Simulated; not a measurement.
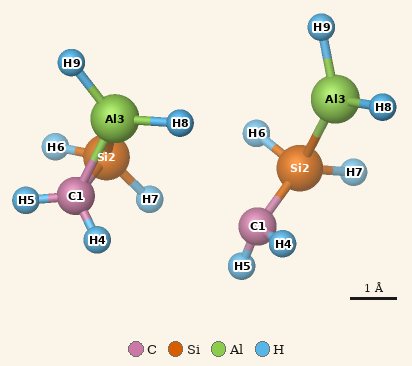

Two geometries of CH$_{6}$AlSi (charge −1), drawn at one scale. One is the start of a relaxation, the other its converged end. The picture is a ball-and-stick view, seen from a free direction.

Level of theory: RKS PBE0-D4/def2-TZVPD. (force threshold 0.005 eV/Å; at most 200 steps)

### Which of the two is the end point?

The left one is the relaxed one. The atom that moves furthest after the best rigid fit is H5 (1.70 Å). Largest moves by element: H 1.70 Å, C 0.89 Å, Al 0.55 Å, Si 0.55 Å. Some distances before and after: C1–Al3 3.347 → 2.005 Å, C1–Si2 1.819 → 1.924 Å, Si2–H7 1.583 → 1.511 Å, Si2–Al3 2.392 → 2.419 Å. Among the angles between lasting bonds that change: C1–Si2–Al3 104.4° → 53.5°, Al3–Si2–H7 105.6° → 128.4°, C1–Si2–H7 132.4° → 110.7°. Among other motions, groups turn about C1–Si2 by about 75°. After 19 accepted moves (22 points after the start) the energy has fallen by 39.0 kcal/mol. Largest force component: 0.77 eV/Å at the start, 0.0015 eV/Å at the end. The line search rejected the trial steps at points 11, 14, 21 of the run, counted from 0. The run took of the order of 110 core-seconds on a shared host.
